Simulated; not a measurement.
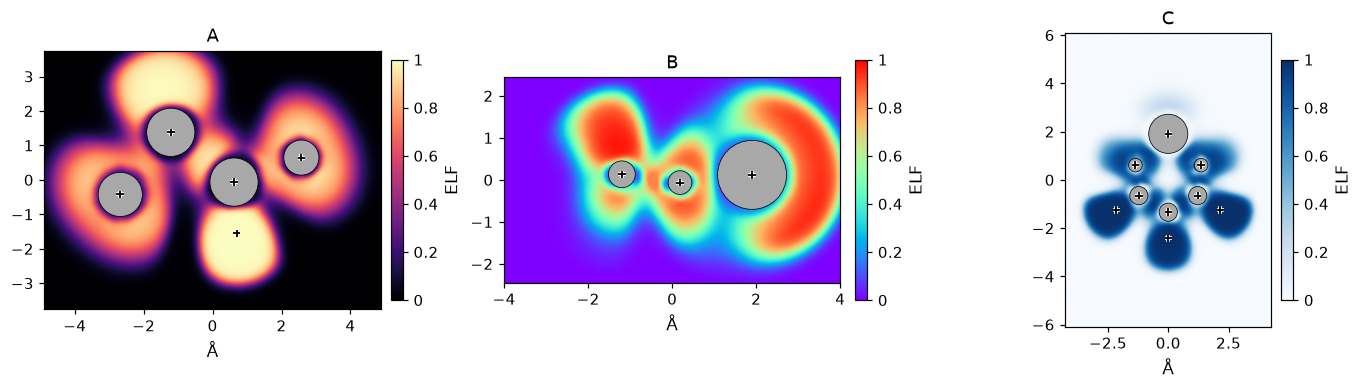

The electron localisation function of 3 systems, each on a plane through atoms (crosses mark nuclei in the plane; grey discs cover the cores).

Method: isolated molecule in a Gaussian basis; Kohn-Sham density functional theory, functional PBE0.

System 1: GeH₂NO (SMILES N[O+]=[Ge]) (charge +1), the plane of atoms Ge1, O3 and N2. Geometry: BLYP-D3(BJ)/def2-SVP.

```yaml
atoms:
  - { symbol: Ge, position_ang: [0.1113, -0.3302, 1.6476] }
  - { symbol: N, position_ang: [0.8268, 0.0354, -1.3456] }
  - { symbol: O, position_ang: [0.3691, 0.0026, -0.0266] }
  - { symbol: H, position_ang: [0.0171, -0.2094, -1.9419] }
  - { symbol: H, position_ang: [1.1122, 1.0126, -1.5315] }
```

System 2: C₄H₇AlO₂, the plane of atoms O7, C4 and H14. Geometry: B3LYP-D3(BJ)/def2-SVP.

```xyz
14

C     1.4051   -2.8746    0.6959
C    -1.2143    0.6380   -0.4860
C    -1.8606   -0.5761   -0.2214
C     0.1243    0.6767   -0.8967
Al    0.4235   -2.1453   -0.8360
O    -1.3372   -1.7303   -0.3172
O     0.8755   -0.3336   -1.0701
H     1.9197   -3.8206    0.4574
H     0.7312   -3.0765    1.5472
H     2.1736   -2.1678    1.0556
H     0.3689   -2.8290   -2.2648
H    -1.7643    1.5716   -0.3707
H    -2.9166   -0.5508    0.1012
H     0.5869    1.6606   -1.0909
```

System 3: BrClHSi₂ (SMILES Cl/[SiH]=[Si]/Br) (doublet), the molecular plane. Geometry: B3LYP/6-31G*.

```xyz
5

Br   -0.3904    1.6289    3.7141
Cl    1.2839   -2.7243    1.0683
Si    0.7060   -0.8826    1.8372
Si   -0.1371   -0.6620    4.0043
H     0.9433    0.1334    0.7718
```

Which map belongs to which system?

Answer. Panel A is system 3, BrClHSi₂: the plane holds Br, Cl, Si and H. Si–Cl (2.08 Å): the ELF peaks at about 0.85 between the atoms; a polar covalent bond. Panel B is system 1, GeH₂NO: the plane holds Ge, N and O. N–O (1.40 Å): the ELF peaks at about 0.80 between the atoms, as expected for a covalent bond. Panel C is system 2, C₄H₇AlO₂: the plane holds C, Al, O and H. C–O (1.27 Å): the ELF peaks at about 0.90 between the atoms, as expected for a polar covalent bond.

Run times: 3 timed runs behind this (inputs of 5 to 14 atoms) took 4.2 to 9.3 s of wall time each, on 1 to 2 threads of Intel Xeon 6975P-C (Granite Rapids). Launch command of the longest: `dft run input.yaml --threads 2 --pin off --max-ram 4350MiB --events-out events.jsonl --progress --plain --runs-dir runs`. The hosts were shared, so the times are rough. The program was a development build.
